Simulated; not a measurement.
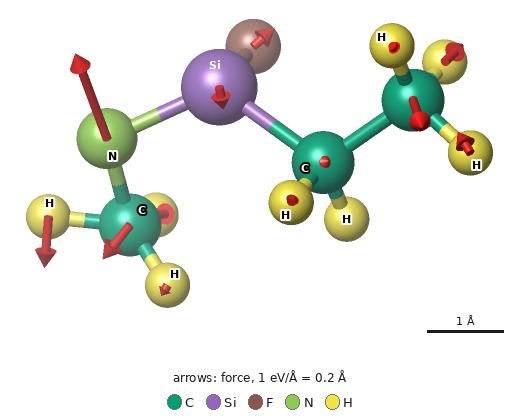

Starting geometry of C3H8FNSi with the computed forces as red arrows. Style: ball-and-stick. Shown at a tilt.

The run was meant to prepare an end point of a later path (hydrogen shift) calculation, from a guessed geometry; whether the relaxed structure still is that end point isn't judged here.

Theory: RHF/6-31G. (no spin polarisation; force threshold 0.02 eV/Å; at most 50 steps)

**Is this structure relaxed? If not, where do the atoms go?**

It isn't relaxed: the largest force vector, on the N atom, is 7.64 eV/Å. The final displacements have little in common with the starting forces (cosine between the two patterns −0.12). The energy falls by 467.3 kJ/mol in 18 geometry steps. Largest force component: 6.5 eV/Å at the start, 0.02 eV/Å at the end. The atom that moves furthest after the best rigid fit is an H atom (1.71 Å). By element the largest moves are H 1.71 Å, N 1.22 Å, C 0.86 Å, Si 0.84 Å, F 0.83 Å. Some distances before and after: C–Si 2.366 → 2.935 Å, N–Si 1.648 → 1.562 Å, C–H 1.018 → 1.082 Å, C–H 1.145 → 1.084 Å. Among the angles between lasting bonds that change: Si–N–C 100.9° → 159.2°, N–C–H 74.6° → 111.7°, F–Si–N 107.7° → 124.6°. Among other motions, groups turn about C–N by about 115°. The run took 46 s on 1 thread of Arm Neoverse V2, on a shared host, peak memory 0.16 GiB.
